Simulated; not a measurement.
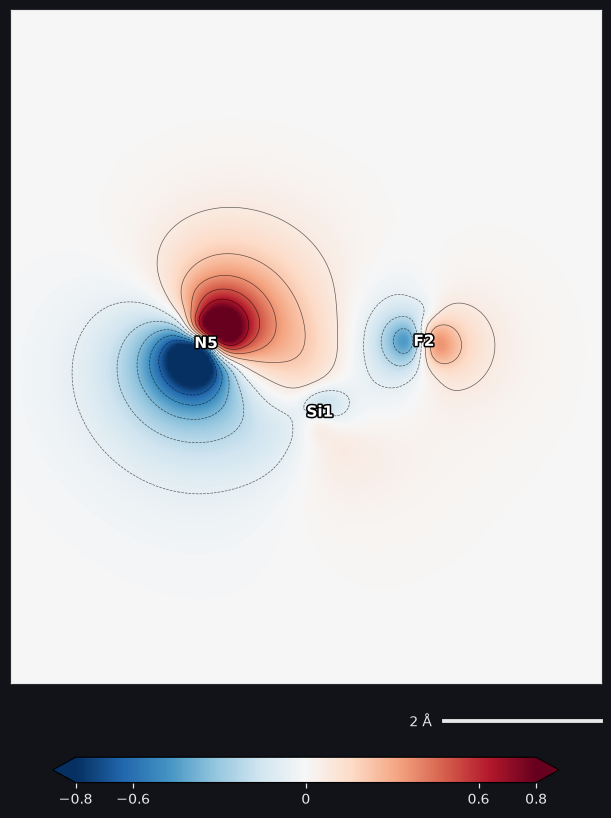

Figure. FH₄NSi···CH₄. The HOMO on the plane of atoms F2, Si1 and N5 (values in Å⁻³ᐟ²; the overall sign is arbitrary).

The reactant side of a reaction path; geometry: PBE0-D4/def2-TZVP.

Computed with RKS PBE0-D4/def2-TZVPP.

```xyz
12

Si   -1.5264   -0.6988    0.6728
F    -0.9983   -1.8928   -0.2627
H    -2.5773   -1.2902    1.5303
H    -2.0237    0.3426   -0.2521
N    -0.3453   -0.0154    1.6785
H     1.0466   -0.3368   -1.4224
C     1.4304    0.6827   -1.4401
H    -0.0534   -0.4624    2.5315
H     0.3657    0.5966    1.3132
H     2.1899    0.8016   -0.6666
H     1.8771    0.8866   -2.4126
H     0.6146    1.3862   -1.2697
```

Question: Where does this orbital lie, and at what energy?

Answer: By Hirshfeld shares it lies mainly on N5 (about 70 %); largely a lone pair of N5. Its energy is −8.12 eV.

The PBE0-D4/def2-TZVPP run behind this (12 atoms in its input) took 2.7 s of wall time on 4 threads of Arm Neoverse V1. The command was `dft run in.yaml --threads 4 --pin off --events-out ev --progress --plain --max-ram 9574MiB`. The host was shared with other jobs. The program was a development build.
